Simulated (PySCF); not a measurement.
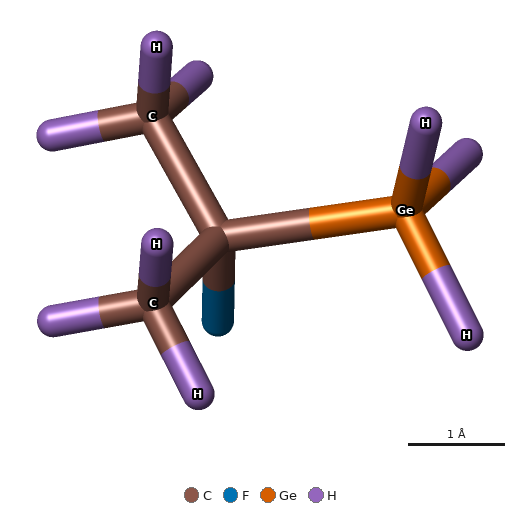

The structure as given in the input (stick view, seen at a tilt). Sticks mark near contacts. Bond lengths as drawn: C–C 1.52 Å, C–F 1.41 Å, C–Ge 2.00 Å, C–H 1.09 Å and Ge–H 1.49 to 1.50 Å.

**Run report: C3H9FGe, excited-state calculation**

- system: C3H9FGe
- method: TDDFT PBE0/def2-TZVP, vertical, gas phase, core orbitals frozen in the response (PySCF 2.14.0)

Some settings of this run were made unusual or wrong on purpose. The geometry comes from this level: GFN2-xTB.

**Input file**
```
{"job": {"kind": "uv", "xc": "PBE0", "basis": "def2-TZVP", "nstates": 25, "ntriplets": 0, "tda": false, "scf": {"aux": "cc-pvdz-ri", "max_cycle": 69}}, "charge": 0, "multiplicity": 1}
C      0.820165    -0.778515    -1.058969
C      0.294864    -0.167020     0.225812
C      0.808643     1.243912     0.439580
F      0.769061    -0.954686     1.292777
Ge    -1.696468    -0.303929     0.395516
H      0.420848    -0.233117    -1.911346
H      0.509847    -1.819927    -1.128806
H      1.908312    -0.738665    -1.087927
H      0.491782     1.611559     1.414304
H      0.407661     1.897884    -0.331676
H      1.896764     1.268477     0.397529
H     -2.118165    -1.731635     0.281956
H     -2.129153     0.220752     1.724596
H     -2.384839     0.484436    -0.675511
```

The first line tells a small driver script what to run in PySCF; the rest is the geometry in Å.

Command:
```bash
OMP_NUM_THREADS=1 python <driver script> task.json out
```

**Log**
```
final grid: 106616 points
cycle   1  E = -2299.4006597990  dE = -3.084e-01  |g| = 8.116e-01  |ddm| = 2.597e+00
cycle   2  E = -2299.3479352103  dE =  5.272e-02  |g| = 1.045e+00  |ddm| = 1.101e+00
cycle   3  E = -2299.4768795146  dE = -1.289e-01  |g| = 1.250e-01  |ddm| = 7.205e-01
cycle   4  E = -2299.4791025992  dE = -2.223e-03  |g| = 3.347e-02  |ddm| = 8.422e-02
cycle   5  E = -2299.4792658243  dE = -1.632e-04  |g| = 7.129e-03  |ddm| = 2.642e-02
cycle   6  E = -2299.4792753717  dE = -9.547e-06  |g| = 2.063e-03  |ddm| = 7.485e-03
cycle   7  E = -2299.4792762775  dE = -9.059e-07  |g| = 4.206e-04  |ddm| = 1.619e-03
cycle   8  E = -2299.4792763214  dE = -4.391e-08  |g| = 1.065e-04  |ddm| = 5.844e-04
cycle   9  E = -2299.4792763239  dE = -2.465e-09  |g| = 3.613e-05  |ddm| = 1.097e-04
cycle  10  E = -2299.4792763242  dE = -2.888e-10  |g| = 5.007e-06  |ddm| = 3.330e-05
converged SCF energy = -2299.4792763242

Static polarisability (au): isotropic 68.121, principal 61.061 66.163 77.137

Singlet excitations
state   eV       nm        f      main configurations
  1   7.5296    164.7   0.01611   H->L 0.97
  2   7.9889    155.2   0.12717   H->L+1 0.60, H->L+2 0.36
  3   8.2491    150.3   0.01559   H->L+3 0.95
  4   8.4362    147.0   0.44520   H->L+2 0.56, H->L+1 0.36
  5   8.8588    140.0   0.01681   H-1->L 0.89
  6   9.0094    137.6   0.01562   H-2->L 0.85
  7   9.0401    137.1   0.00322   H->L+4 0.91
  8   9.0739    136.6   0.00008   H-3->L 0.89
  9   9.3556    132.5   0.04794   H-1->L+1 0.70, H-1->L+2 0.13
 10   9.4231    131.6   0.00015   H->L+5 0.95
 11   9.5437    129.9   0.00894   H->L+6 0.83, H->L+8 0.12
 12   9.5884    129.3   0.00118   H-1->L+2 0.30, H-2->L+3 0.24, H-3->L+1 0.24
 13   9.6164    128.9   0.03400   H-1->L+2 0.45, H-3->L+1 0.22, H-1->L+1 0.12
 14   9.6397    128.6   0.02956   H-2->L+1 0.66, H->L+8 0.19
 15   9.7704    126.9   0.06409   H->L+8 0.51, H->L+7 0.19, H-2->L+1 0.14
 16   9.8007    126.5   0.03684   H->L+7 0.48, H-1->L+3 0.26, H-2->L+1 0.09
 17   9.8444    125.9   0.05542   H-3->L+2 0.50, H-3->L+1 0.36
 18   9.8524    125.8   0.06342   H-1->L+3 0.59, H->L+7 0.29
 19  10.1550    122.1   0.16137   H-2->L+2 0.81
 20  10.1807    121.8   0.06100   H-2->L+3 0.38, H-3->L+2 0.20, H-4->L 0.19
 21  10.2358    121.1   0.05552   H-4->L 0.77
 22  10.2909    120.5   0.17830   H-3->L+3 0.78
 23  10.4922    118.2   0.01779   H->L+9 0.92
 24  10.4929    118.2   0.00156   H-1->L+4 0.78
 25  10.6547    116.4   0.01808   H->L+10 0.79, H-3->L+4 0.10
```

**What the run reported**

- outcome: converged
- total energy: −2299.479276 hartree
- HOMO: −7.90 eV
- LUMO: 0.78 eV
- dipole moment: 1.71 D
- mean polarisability: 68.12 a.u.
- lowest excitation: 7.53 eV
- hardware: 1 CPU thread, shared host
- wall time: 36 s
- peak memory: 0.82 GiB

Some settings of this run were drawn to be unusual or wrong. It converged; results that depend on the unusual settings are not reference values. Spin–orbit coupling is left out, which matters for the heavy atoms.

Hardware: one thread of Arm Neoverse V2. The machine was shared with other jobs.
